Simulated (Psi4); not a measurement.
# Optimise calculation, with input and output: B2

The run: optimise calculation of B2, multiplicity 3. Method and program: B97-1/aug-pcseg-2, UKS (Psi4 1.11).

The run did not end well. The geometry comes from this level: GFN2-xTB.

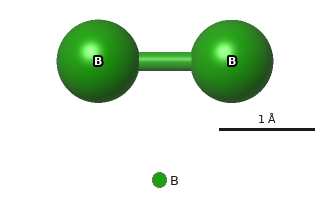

Figure 1. The input geometry (ball-and-stick view, seen on its broad side).

Outcome:

| quantity | value |
| --- | --- |
| outcome | not converged |
| hardware | 1 thread of AMD EPYC (Zen 3), 24 GiB of memory available, shared host |
| wall time | 14 s |
| peak memory | 0.33 GiB |

What went wrong:

Settings chosen away from the usual ones: diis set to false; full_hess_every set to 0. The run did not converge: “Could not converge SCF iterations in 50 iterations.” Its last values are not results.

Input file (job.inp):
```
memory 1.6 GB

molecule {
  0 3
  B      0.000000     0.000000     0.000000
  B      0.000000     0.000000     1.405120
  units angstrom
  symmetry c1
}

set {
  basis           aug-pcseg-2
  reference       uks
  scf_type        disk_df
  geom_maxiter    50
  g_convergence   turbomole
  diis            false
  full_hess_every 0
  maxiter         50
}

E, wfn = opt("b97-1", return_wfn=True)
```

Run as:
```bash
psi4 -i job.inp -o job.out -n 1
```

Output:
```
Psi4 1.11 release

gradient() will perform analytic gradient computation.

   => Loading Basis Set <=

    Name: AUG-PCSEG-2
    Role: ORBITAL
    Keyword: BASIS

         ---------------------------------------------------------
                                   SCF
                              UKS Reference
                        1 Threads,   1525 MiB Core
         ---------------------------------------------------------

  ==> Geometry <==

    Molecular point group: c1
    Full point group: D_inf_h

    Geometry (in Angstrom), charge = 0, multiplicity = 3:

       Center              X                  Y                   Z               Mass
    ------------   -----------------  -----------------  -----------------  -----------------
         B            0.000000000000     0.000000000000    -0.702560000000    11.009305360000
         B            0.000000000000     0.000000000000     0.702560000000    11.009305360000

  Running in c1 symmetry.

  Rotational constants: A = ************  B =      1.55110  C =      1.55110 [cm^-1]
  Rotational constants: A = ************  B =  46500.80234  C =  46500.80234 [MHz]
  Nuclear repulsion =    9.415160460850320

  Charge       = 0
  Multiplicity = 3
  Electrons    = 10
  Nalpha       = 6
  Nbeta        = 4

  ==> Algorithm <==

  SCF Algorithm Type is DISK_DF.
  DIIS disabled.
  MOM disabled.
  Fractional occupation disabled.
  Guess Type is SAD.
  Energy threshold   = 1.00e-08
  Density threshold  = 1.00e-08
  Integral threshold = 1.00e-12

  ==> Primary Basis <==

  Basis Set: AUG-PCSEG-2
    Blend: AUG-PCSEG-2
    Number of shells: 28
    Number of basis functions: 92
    Number of Cartesian functions: 110
    Spherical Harmonics?: true
    Max angular momentum: 3

  ==> DFT Potential <==

   => LibXC <=

    Version 7.1.2

   => Composite Functional: B97-1 <=

    B97-1 Hyb-GGA Exchange-Correlation Functional

    Deriv               =              1
    GGA                 =           TRUE
    Meta                =          FALSE

    Exchange Hybrid     =           TRUE
    MP2 Hybrid          =          FALSE

   => Exchange-Correlation Functionals <=

    1.0000       Becke 97-1

   => Exact (HF) Exchange <=

    0.2100               HF

   => LibXC Density Thresholds  <==

    XC_HYB_GGA_XC_B97_1:  1.00E-14

   => Molecular Quadrature <=

    Radial Scheme          =       TREUTLER
    Pruning Scheme         =           NONE
    Nuclear Scheme         =       TREUTLER

    Blocking Scheme        =         OCTREE
    BS radius alpha        =              1
    Pruning alpha          =              1
    Radial Points          =             75
    Spherical Points       =            302
    Total Points           =          44634
    Total Blocks           =            418
    Max Points             =            256
    Max Functions          =             92
    Weights Tolerance      =       1.00E-15

   => Loading Basis Set <=

    Name: (AUG-PCSEG-2 AUX)
    Role: JKFIT
    Keyword: DF_BASIS_SCF

  ==> Integral Setup <==

  ==> DiskDFJK: Density-Fitted J/K Matrices <==

    J tasked:                  Yes
    K tasked:                  Yes
    wK tasked:                  No
    Integrals threads:           1
    Memory [MiB]:             1027
    Algorithm:                Core
    Integral Cache:           NONE
    Schwarz Cutoff:          1E-12
    Fitting Condition:       1E-10

   => Auxiliary Basis Set <=

  Basis Set: (AUG-PCSEG-2 AUX)
    Blend: DEF2-UNIVERSAL-JKFIT
    Number of shells: 50
    Number of basis functions: 150
    Number of Cartesian functions: 178
    Spherical Harmonics?: true
    Max angular momentum: 4

  Cached 100.0% of DFT collocation blocks in 0.114 [GiB].

  Minimum eigenvalue in the overlap matrix is 5.5635378624E-05.
  Reciprocal condition number of the overlap matrix is 9.3898013933E-06.
    Using symmetric orthogonalization.

  ==> Pre-Iterations <==

  SCF Guess: Superposition of Atomic Densities via on-the-fly atomic UHF (no occupation information).

   -------------------------
    Irrep   Nso     Nmo
   -------------------------
     A         92      92
   -------------------------
    Total      92      92
   -------------------------

  ==> Iterations <==

                           Total Energy        Delta E     RMS |[F,P]|

   @DF-UKS iter SAD:   -48.87057031722068   -4.88706e+01   0.00000e+00
   @DF-UKS iter   1:   -49.19456845440836   -3.23998e-01   4.65343e-03 ADIIS
   @DF-UKS iter   2:   -49.22965544090703   -3.50870e-02   4.41537e-03 ADIIS
   @DF-UKS iter   3:   -49.37591856056837   -1.46263e-01   4.11860e-04 ADIIS
   @DF-UKS iter   4:   -49.37732280762357   -1.40425e-03   1.11762e-04 ADIIS
   @DF-UKS iter   5:   -49.37741583263703   -9.30250e-05   3.97067e-05
   @DF-UKS iter   6:   -49.37743327909310   -1.74465e-05   1.34437e-05
   @DF-UKS iter   7:   -49.37743524432442   -1.96523e-06   7.94025e-06
   @DF-UKS iter   8:   -49.37743564286568   -3.98541e-07   4.63585e-06
   @DF-UKS iter   9:   -49.37743575715535   -1.14290e-07   3.15498e-06
   @DF-UKS iter  10:   -49.37743579759890   -4.04435e-08   1.99514e-06
   @DF-UKS iter  11:   -49.37743581365615   -1.60572e-08   1.34305e-06
   @DF-UKS iter  12:   -49.37743582033384   -6.67769e-09   8.78334e-07
   @DF-UKS iter  13:   -49.37743582214609   -1.81225e-09   6.95026e-07
   @DF-UKS iter  14:   -49.37743580471808    1.74280e-08   1.62289e-06
   @DF-UKS iter  15:   -49.37743548316991    3.21548e-07   6.55328e-06
   @DF-UKS iter  16:   -49.37742993044374    5.55273e-06   2.71903e-05
   @DF-UKS iter  17:   -49.37733421922933    9.57112e-05   1.12879e-04 ADIIS
   @DF-UKS iter  18:   -49.37742449169851   -9.02725e-05   3.77008e-05
   @DF-UKS iter  19:   -49.37724049828431    1.83993e-04   1.56503e-04 ADIIS
   @DF-UKS iter  20:   -49.37737591967944   -1.35421e-04   8.66746e-05
   @DF-UKS iter  21:   -49.37640479608147    9.71124e-04   3.59475e-04 ADIIS
   @DF-UKS iter  22:   -49.37714864289740   -7.43847e-04   1.89760e-04 ADIIS
   @DF-UKS iter  23:   -49.37733981749300   -1.91175e-04   1.09725e-04 ADIIS
   @DF-UKS iter  24:   -49.37740283743993   -6.30199e-05   6.43189e-05
   @DF-UKS iter  25:   -49.37686764023616    5.35197e-04   2.66894e-04 ADIIS
   @DF-UKS iter  26:   -49.37727956211227   -4.11922e-04   1.39981e-04 ADIIS
   @DF-UKS iter  27:   -49.37736623910010   -8.66770e-05   9.34148e-05
   @DF-UKS iter  28:   -49.37623848917490    1.12775e-03   3.87366e-04 ADIIS
   @DF-UKS iter  29:   -49.37720073376276   -9.62245e-04   1.71691e-04 ADIIS
   @DF-UKS iter  30:   -49.37742189409497   -2.21160e-04   4.17995e-05
   @DF-UKS iter  31:   -49.37719576306890    2.26131e-04   1.73500e-04 ADIIS
   @DF-UKS iter  32:   -49.37743581783913   -2.40055e-04   9.88675e-07
   @DF-UKS iter  33:   -49.37743571192781    1.05911e-07   3.77548e-06
   @DF-UKS iter  34:   -49.37743387026940    1.84166e-06   1.56578e-05
   @DF-UKS iter  35:   -49.37740211996343    3.17503e-05   6.50172e-05
   @DF-UKS iter  36:   -49.37685531180520    5.46808e-04   2.69769e-04 ADIIS
   @DF-UKS iter  37:   -49.37716894151695   -3.13630e-04   1.82933e-04 ADIIS
   @DF-UKS iter  38:   -49.37726627118014   -9.73297e-05   1.45814e-04 ADIIS
   @DF-UKS iter  39:   -49.37740198459220   -1.35713e-04   6.51425e-05
   @DF-UKS iter  40:   -49.37685296764117    5.49017e-04   2.70320e-04 ADIIS
   @DF-UKS iter  41:   -49.37737360415049   -5.20637e-04   8.83301e-05
   @DF-UKS iter  42:   -49.37636500032352    1.00860e-03   3.66348e-04 ADIIS
   @DF-UKS iter  43:   -49.37682028106451   -4.55281e-04   2.77781e-04 ADIIS
   @DF-UKS iter  44:   -49.37718465225238   -3.64371e-04   1.77460e-04 ADIIS
   @DF-UKS iter  45:   -49.37732357741336   -1.38925e-04   1.18636e-04 ADIIS
   @DF-UKS iter  46:   -49.37741712979876   -9.35524e-05   4.84162e-05
   @DF-UKS iter  47:   -49.37711369638814    3.03433e-04   2.00983e-04 ADIIS
   @DF-UKS iter  48:   -49.37729327120901   -1.79575e-04   1.33694e-04 ADIIS
   @DF-UKS iter  49:   -49.37743136008267   -1.38089e-04   2.36602e-05
   @DF-UKS iter  50:   -49.37735886698641    7.24931e-05   9.82501e-05

PsiException: Could not converge SCF iterations in 50 iterations.

  Failed to converge.

psi4.driver.p4util.exceptions.SCFConvergenceError: Could not converge SCF iterations in 50 iterations.

Printing out the relevant lines from the Psithon --> Python processed input file:
    core.set_global_option("GEOM_MAXITER", 50)
    core.set_global_option("G_CONVERGENCE", "turbomole")
    core.set_global_option("DIIS", "false")
    core.set_global_option("FULL_HESS_EVERY", 0)
    core.set_global_option("MAXITER", 50)
--> E, wfn = opt("b97-1", return_wfn=True)

!------------------------------------------------------!
!                                                      !
!  Could not converge SCF iterations in 50 iterations. !
!                                                      !
!------------------------------------------------------!

    Psi4 run time: 0:00:12.17
```
